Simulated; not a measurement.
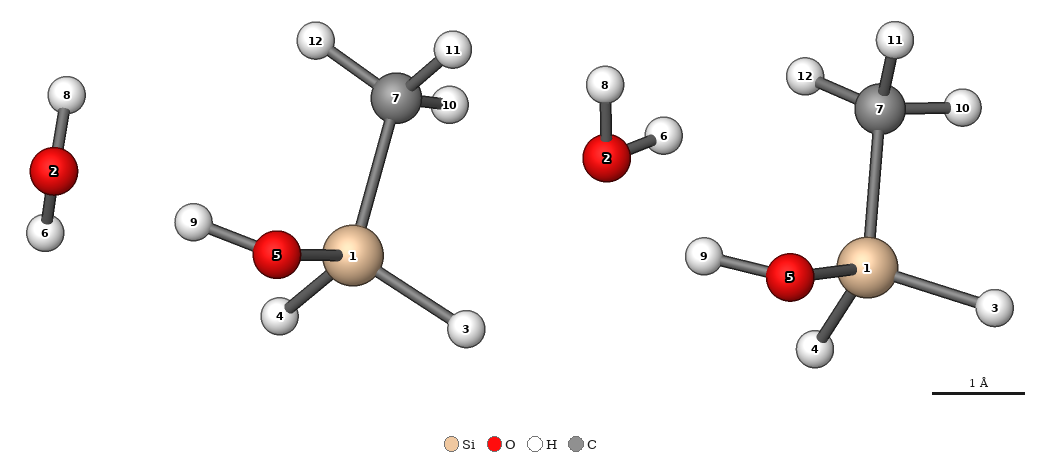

Two geometries of CH$_{8}$O$_{2}$Si, drawn at one scale. One is the start of a relaxation, the other its converged end. A ball-and-stick model, seen at a tilt.

Computed with UKS r2SCAN/6-31G* in the program. (collinear spin; force threshold 0.03 eV/Å; at most 50 steps)

**Which one is relaxed?**

The left one is the relaxed one. The run was meant to prepare an end point of a later path (reaction) calculation, from a guessed geometry; whether the relaxed structure still is that end point isn't judged here. The energy falls by 0.162 eV in 21 accepted moves (26 points after the start). The largest force component goes from 0.36 to 0.01 eV/Å. The line search rejected the trial steps at points 5, 10, 13, 14, 21 of the run, counted from 0. The forces were under the threshold at step 15 (counted from 0), but the run went on from there. The atom that moves furthest after the best rigid fit is H6 (1.53 Å). Largest moves by element: H 1.53 Å, O 0.47 Å, C 0.42 Å, Si 0.15 Å. Some distances before and after: Si1–H4 1.497 → 1.505 Å. Bond angles that change, for instance: Si1–C7–H12 118.1° → 112.4°, Si1–O5–H9 108.2° → 111.6°, Si1–C7–H10 107.5° → 110.5°. Among other motions, groups turn about Si1–C7 by about 20°. Cost: 2 min on 2 threads of Arm Neoverse V1, on a shared host, peak memory 0.21 GiB.
